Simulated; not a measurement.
Single-point calculation of GdCo2B2

System: GdCo2B2 (I4/mmm, 5 atoms in the cell).
Method: DFT, b3-lyp, plane waves, PAW, Ueff = 6 eV on Gd f.

The structure was built on a prototype by a generator; it need not be a known phase.

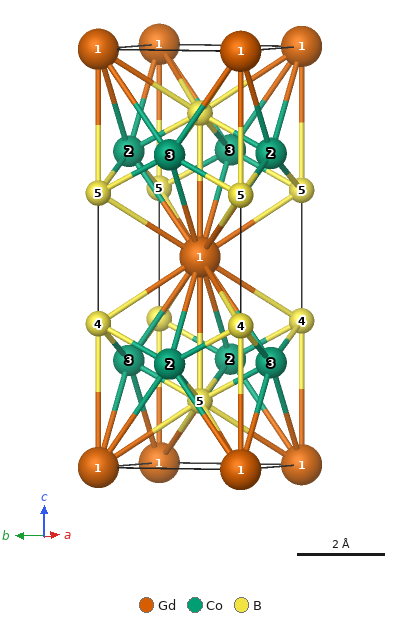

*The structure (ball-and-stick view of the cell 2 times as large as that of the calculation, set on its symmetry axes, seen at an oblique angle; atoms are numbered from 1 in the order of the input).*

Outcome:

```json
{"quantity": "outcome", "value": "refused by the program"}
{"quantity": "space group (tolerance 0.01 Å)", "value": "I4/mmm (139)"}
{"quantity": "hardware", "value": "4 threads of Arm Neoverse V2, 24 GiB of memory available, shared host"}
```

Diagnosis:

A setting was made wrong on purpose: an unknown functional (`hamiltonian.xc`). The program refused the input: “YAML parse error: error: line 18 column 7: hamiltonian.xc: unknown variant `b3-lyp`, expected one of `lda`, `lda-pw`, `pw92`, `pbe`, `pbesol`, `rpbe`, `revpbe`, `blyp`, `pbe0`, `revpbe0`, `b3lyp`, `b3lyp5`, `hse06`, `wpbeh`, `hiss`, `lc_wpbe`, `cam_b3lyp`, `hf`, `r2scan`, `r2scanh`, `r2scan0`, `r2scan50` …”

Input file:
```yaml
crystal:
  lattice:
    - [-1.7789638565, 1.7789638565, 4.8115016423]
    - [1.7789638565, -1.7789638565, 4.8115016423]
    - [1.7789638565, 1.7789638565, -4.8115016423]
  atoms:
    - { symbol: Gd, position: [0.0, 0.0, 0.0], spin: 7.0 }
    - { symbol: Co, position: [0.75, 0.25, 0.5], spin: -1.5 }
    - { symbol: Co, position: [0.25, 0.75, 0.5], spin: -1.5 }
    - { symbol: B, position: [0.3438421256, 0.3438421256, 0.0] }
    - { symbol: B, position: [0.6561578744, 0.6561578744, 0.0] }
basis:
  ecutwfc: 420
  ecutrho_ratio: 4
kpoints:
  mp_grid: { grid: [10, 10, 10] }
hamiltonian:
  xc: b3-lyp
  hubbard: { sites: [{ species: Gd, l: f, u_eff: 6.0 }] }
scf:
  occupations: { method: gaussian, width: 0.05 }
  max_iter: 100
output:
  forces: true
  stress: true
magnetization:
  spin_polarized: true
```

Run as:
```bash
dft run input.yaml --threads 4 --pin off --max-ram 8192MiB --backend cpu --events-out ev --progress --plain --runs-dir out
```

Output:
```
Error: YAML parse error: error: line 18 column 7: hamiltonian.xc: unknown variant `b3-lyp`, expected one of `lda`, `lda-pw`, `pw92`, `pbe`, `pbesol`, `rpbe`, `revpbe`, `blyp`, `pbe0`, `revpbe0`, `b3lyp`, `b3lyp5`, `hse06`, `wpbeh`, `hiss`, `lc_wpbe`, `cam_b3lyp`, `hf`, `r2scan`, `r2scanh`, `r2scan0`, `r2scan50`
  --> <input>:18:7
   |
16 |   mp_grid: { grid: [10, 10, 10] }
17 | hamiltonian:
18 |   xc: b3-lyp
   |       ^ hamiltonian.xc: unknown variant `b3-lyp`, expected one of `lda`, `lda-pw`, `pw92`, `pbe`, `pbesol`, `rpbe`, `revpbe`, `blyp`, `pbe0`, `revpbe0`, `b3lyp`, `b3lyp5`, `hse06`, `wpbeh`, `hiss`, `lc_wpbe`, `cam_b3lyp`, `hf`, `r2scan`, `r2scanh`, `r2scan0`, `r2scan50`
19 |   hubbard: { sites: [{ species: Gd, l: f, u_eff: 6.0 }] }
20 | scf:
   |
```

The run behind this (5 atoms in its input) lasted 0.02 s of wall time on 4 threads of Arm Neoverse V2. The machine was shared with other jobs. The program was a development build.
